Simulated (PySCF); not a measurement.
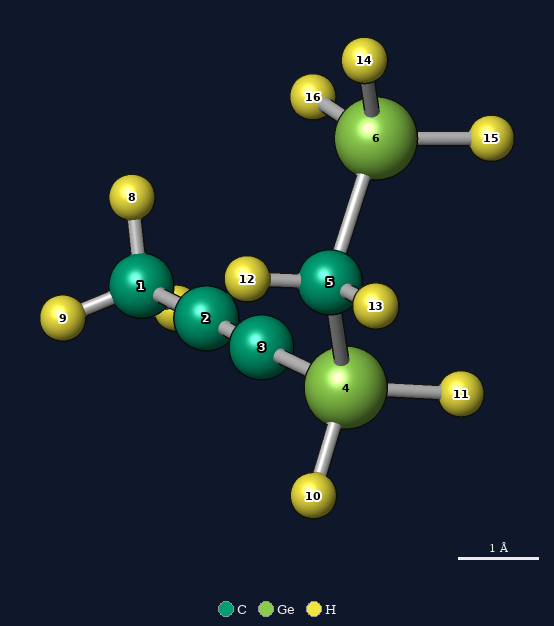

Figure 1. The input geometry (ball-and-stick view, seen at a tilt; atoms are numbered from 1 in the order of the input). Sticks mark near contacts. Bond lengths as drawn: C–C 1.22 to 1.45 Å, C–Ge 1.85 to 2.00 Å, C–H 1.07 to 1.12 Å and Ge–H 1.50 to 1.52 Å.

## Geometry relaxation of C4H10Ge2

System: C4H10Ge2, SMILES CC#[C][GeH2][CH2][GeH3].
Method: PBE0-D3(BJ)/def2-SVP geometry optimisation, gas phase (PySCF 2.14.0).

It belongs to a series of runs on one base structure; here: H on Ge replaced by propynyl.

Input:
```
{"job": {"xc": "PBE0", "basis": "def2-SVP", "d3": "d3bj", "grid": 1, "shake": 0.01, "kind": "geom"}, "charge": 0, "multiplicity": 1}
C      3.171780     1.237810    -0.231470
C      2.066540     0.297450    -0.186380
C      1.159550    -0.510110    -0.143730
Ge    -0.249640    -1.700870    -0.061330
C     -1.972970    -0.724580    -0.330050
Ge    -2.271540     0.633520     1.072210
H      3.976190     0.939850     0.412280
H      2.811060     2.243100     0.094220
H      3.521870     1.359120    -1.236510
H     -0.104700    -2.747900    -1.123490
H     -0.253900    -2.402200     1.282370
H     -1.943840    -0.228270    -1.287710
H     -2.831740    -1.410920    -0.339650
H     -3.582950     1.350510     0.860030
H     -2.333890    -0.004250     2.432480
H     -1.180870     1.665380     1.106030
```

The first line tells a small driver script what to run in PySCF; the rest is the geometry in Å.

Run on 1 CPU thread, shared host.

Launched with:
```bash
OMP_NUM_THREADS=1 python <driver script> task.json out
```

The program's output:
```
step   0  E = -4311.03366580  max force = 0.030546
step   1  E = -4311.03943385  max force = 0.006181
step   2  E = -4311.03983777  max force = 0.001183
step   3  E = -4311.03987046  max force = 0.000510
step   4  E = -4311.03988640  max force = 0.000453
step   5  E = -4311.03989099  max force = 0.000368
optimisation converged
```

Trajectory as extended XYZ (Å, eV, eV/Å), 6 frames, from step=0 to step=5:
```
16
Properties=species:S:1:pos:R:3:forces:R:3 step=0 energy=-117309.20122
C     3.1718    1.2378   -0.2315   -1.5589   0.8014   0.4329
C     2.0665    0.2974   -0.1864    0.3346   0.0617   0.0323
C     1.1596   -0.5101   -0.1437    0.5221   0.5313  -0.0210
Ge   -0.2496   -1.7009   -0.0613   -1.5708   0.1017   0.0209
C    -1.9730   -0.7246   -0.3301    0.5258  -0.1829   1.0452
Ge   -2.2715    0.6335    1.0722   -0.0462  -0.4888  -0.5794
H     3.9762    0.9398    0.4123    0.7740  -0.2895   0.5460
H     2.8111    2.2431    0.0942    0.2306  -0.3996  -0.0348
H     3.5219    1.3591   -1.2365    0.4997   0.0257  -0.9828
H    -0.1047   -2.7479   -1.1235    0.1272  -0.5312  -0.6084
H    -0.2539   -2.4022    1.2824   -0.0069  -0.1350   0.4416
H    -1.9438   -0.2283   -1.2877    0.0810   0.3586  -0.7061
H    -2.8317   -1.4109   -0.3397    0.0698  -0.1545   0.0583
H    -3.5829    1.3505    0.8600   -0.5488   0.2686  -0.1680
H    -2.3339   -0.0043    2.4325    0.0018  -0.4030   0.6108
H    -1.1809    1.6654    1.1060    0.5648   0.4356  -0.0875
16
Properties=species:S:1:pos:R:3:forces:R:3 step=1 energy=-117309.35818
C     3.3840    1.5005   -0.2787    0.3178  -0.0866  -0.0717
C     2.3186    0.5188   -0.2481   -0.0377   0.0644   0.0015
C     1.4074   -0.2882   -0.2192   -0.0871  -0.2393   0.0123
Ge   -0.0695   -1.4876   -0.1516    0.0549  -0.0284  -0.0119
C    -1.6811   -0.4027   -0.3620   -0.1212  -0.0360  -0.2335
Ge   -1.9560    0.9406    1.0332   -0.0160   0.0947   0.1407
H     4.2371    1.1834    0.3513   -0.1300   0.0401  -0.1167
H     3.0364    2.4712    0.0985   -0.0496   0.1030   0.0263
H     3.7597    1.6495   -1.3086   -0.0490  -0.0207   0.1594
H     0.0583   -2.5531   -1.2789   -0.0132   0.2070   0.1818
H    -0.0830   -2.1974    1.2253    0.0253   0.0544  -0.1405
H    -1.6298    0.1124   -1.3406    0.0124  -0.0898   0.1591
H    -2.5638   -1.0653   -0.3898    0.0568   0.0323   0.0164
H    -3.3044    1.6738    0.7961    0.1574  -0.0774   0.0320
H    -2.0037    0.2487    2.4221    0.0046   0.0900  -0.1530
H    -0.8076    1.9789    1.0270   -0.1254  -0.1078  -0.0020
16
Properties=species:S:1:pos:R:3:forces:R:3 step=2 energy=-117309.36917
C     3.4040    1.4950   -0.2786    0.0496  -0.0005   0.0050
C     2.3260    0.5237   -0.2474   -0.0462   0.0259   0.0024
C     1.4103   -0.2799   -0.2181    0.0392  -0.0373   0.0092
Ge   -0.0684   -1.4688   -0.1502   -0.0026   0.0608   0.0166
C    -1.6945   -0.4087   -0.3621   -0.0517  -0.0158  -0.0521
Ge   -1.9749    0.9347    1.0329    0.0012  -0.0001   0.0098
H     4.2519    1.1680    0.3444   -0.0173  -0.0013  -0.0104
H     3.0654    2.4719    0.1015   -0.0040  -0.0103  -0.0076
H     3.7774    1.6419   -1.3046   -0.0092  -0.0019   0.0122
H     0.0644   -2.5162   -1.2709    0.0043   0.0035  -0.0183
H    -0.0695   -2.1819    1.2143    0.0056  -0.0111   0.0092
H    -1.6499    0.1019   -1.3375    0.0098  -0.0081   0.0125
H    -2.5669   -1.0816   -0.3847    0.0177  -0.0116   0.0157
H    -3.3211    1.6514    0.8051   -0.0070   0.0067   0.0000
H    -2.0072    0.2546    2.4159    0.0020  -0.0020   0.0021
H    -0.8445    1.9776    1.0158    0.0086   0.0031  -0.0063
16
Properties=species:S:1:pos:R:3:forces:R:3 step=3 energy=-117309.37006
C     3.4142    1.4938   -0.2760   -0.0005   0.0008   0.0063
C     2.3286    0.5305   -0.2453   -0.0199   0.0172   0.0001
C     1.4118   -0.2716   -0.2168    0.0194  -0.0104   0.0085
Ge   -0.0671   -1.4592   -0.1509   -0.0050   0.0262   0.0134
C    -1.7027   -0.4134   -0.3623   -0.0187   0.0012  -0.0068
Ge   -1.9852    0.9325    1.0311    0.0008  -0.0024  -0.0068
H     4.2593    1.1588    0.3451    0.0041  -0.0051   0.0056
H     3.0821    2.4722    0.1058    0.0021  -0.0036  -0.0023
H     3.7865    1.6399   -1.3017    0.0014   0.0003  -0.0087
H     0.0698   -2.5017   -1.2754    0.0044  -0.0074  -0.0193
H    -0.0620   -2.1768    1.2116   -0.0017  -0.0084   0.0044
H    -1.6641    0.0946   -1.3384    0.0029   0.0000  -0.0096
H    -2.5678   -1.0952   -0.3790    0.0092  -0.0129   0.0119
H    -3.3367    1.6412    0.8102   -0.0080   0.0052  -0.0005
H    -2.0036    0.2569    2.4160    0.0012  -0.0052   0.0077
H    -0.8606    1.9813    1.0020    0.0083   0.0045  -0.0040
16
Properties=species:S:1:pos:R:3:forces:R:3 step=4 energy=-117309.37050
C     3.4233    1.4949   -0.2694   -0.0233   0.0011   0.0012
C     2.3290    0.5413   -0.2405    0.0048   0.0024  -0.0014
C     1.4117   -0.2603   -0.2142   -0.0032   0.0111   0.0070
Ge   -0.0655   -1.4499   -0.1535    0.0036  -0.0150  -0.0024
C    -1.7119   -0.4209   -0.3625    0.0093   0.0172   0.0126
Ge   -1.9946    0.9302    1.0263    0.0015   0.0015  -0.0088
H     4.2653    1.1491    0.3498    0.0087  -0.0018   0.0064
H     3.1007    2.4752    0.1152    0.0046   0.0008   0.0020
H     3.7950    1.6405   -1.2954    0.0055  -0.0001  -0.0076
H     0.0774   -2.4864   -1.2844    0.0039  -0.0007  -0.0033
H    -0.0546   -2.1743    1.2059   -0.0065  -0.0052  -0.0022
H    -1.6831    0.0822   -1.3414   -0.0065  -0.0045  -0.0117
H    -2.5673   -1.1148   -0.3689   -0.0008  -0.0049   0.0060
H    -3.3535    1.6285    0.8160   -0.0020  -0.0007  -0.0001
H    -1.9922    0.2621    2.4153   -0.0001  -0.0018   0.0025
H    -0.8770    1.9865    0.9777    0.0004   0.0008  -0.0001
16
Properties=species:S:1:pos:R:3:forces:R:3 step=5 energy=-117309.37062
C     3.4240    1.4978   -0.2630   -0.0172   0.0013  -0.0012
C     2.3270    0.5472   -0.2363    0.0115  -0.0044  -0.0018
C     1.4104   -0.2553   -0.2122   -0.0106   0.0130   0.0064
Ge   -0.0641   -1.4485   -0.1565    0.0029  -0.0189  -0.0058
C    -1.7152   -0.4260   -0.3629    0.0177   0.0137   0.0112
Ge   -1.9954    0.9298    1.0217    0.0030   0.0022  -0.0064
H     4.2650    1.1473    0.3551    0.0051   0.0007   0.0029
H     3.1052    2.4783    0.1240    0.0022   0.0020   0.0026
H     3.7959    1.6444   -1.2890    0.0038  -0.0002  -0.0020
H     0.0827   -2.4809   -1.2912    0.0037   0.0031   0.0015
H    -0.0522   -2.1779    1.2004   -0.0059  -0.0034  -0.0043
H    -1.6931    0.0728   -1.3443   -0.0082  -0.0076  -0.0077
H    -2.5663   -1.1252   -0.3618   -0.0047   0.0016   0.0042
H    -3.3585    1.6223    0.8177    0.0000  -0.0028  -0.0005
H    -1.9809    0.2676    2.4137   -0.0006  -0.0001  -0.0004
H    -0.8818    1.9900    0.9606   -0.0026  -0.0003   0.0012
```

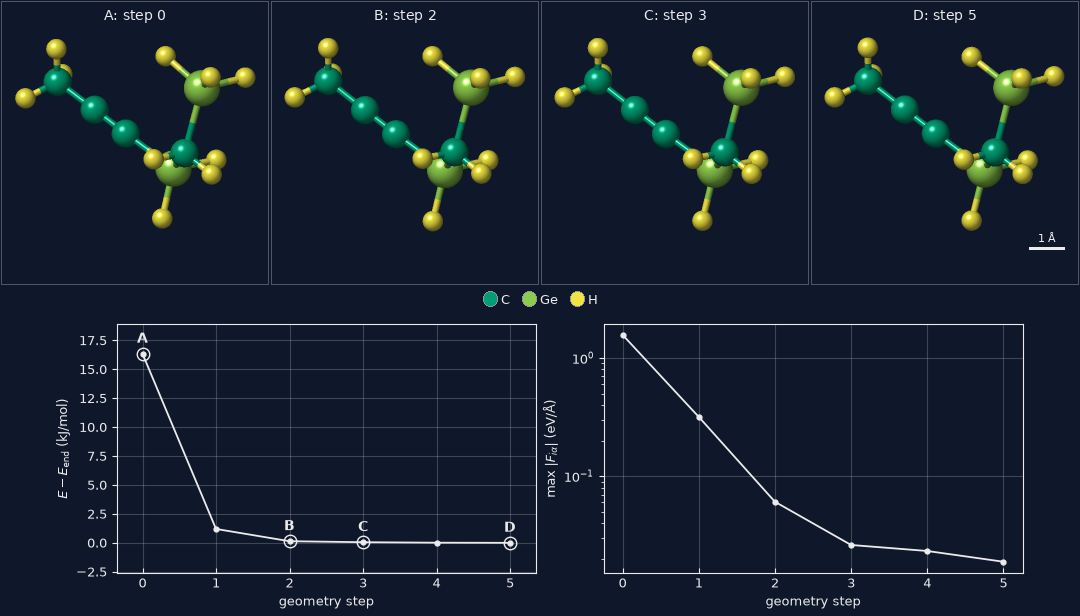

Figure 2. Frames of the relaxation (ball-and-stick view, seen at a tilt) above the curves, on which the letters mark them (steps are counted from 0).

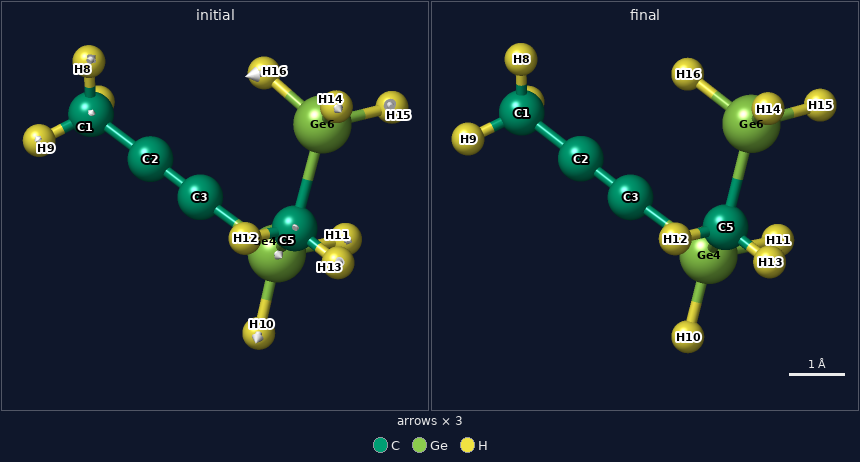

Figure 3. Before (left) and after (right) the relaxation, at one scale (ball-and-stick view, seen at a tilt). The white arrows give the displacements, magnified 3 times. Over 5 geometry steps the energy falls by 16.3 kJ/mol. The largest force component goes from 1.6 to 0.019 eV/Å. The atom that moves furthest after the best rigid fit is H16 (0.13 Å). Largest moves by element: H 0.13 Å, Ge 0.06 Å, C 0.04 Å. Among the contacts that change: C3–Ge4 1.847 → 1.898 Å, Ge4–C5 1.999 → 1.953 Å, Ge4–H10 1.498 → 1.541 Å, Ge6–H14 1.510 → 1.542 Å. Among the angles that change: Ge4–C5–H13 111.7° → 108.7°, H7–C1–H9 110.5° → 107.9°, Ge4–C5–Ge6 111.8° → 114.1°. (Atoms are counted from 1 in the order of the input.)

Results in brief:

```csv
quantity,value
outcome,converged
total energy,−4311.039891 hartree
dipole moment,1.01 D
point group,C1
wall time,1.7 min
peak memory,0.74 GiB
```

Hardware: one thread of Arm Neoverse V1. The machine was shared with other jobs.
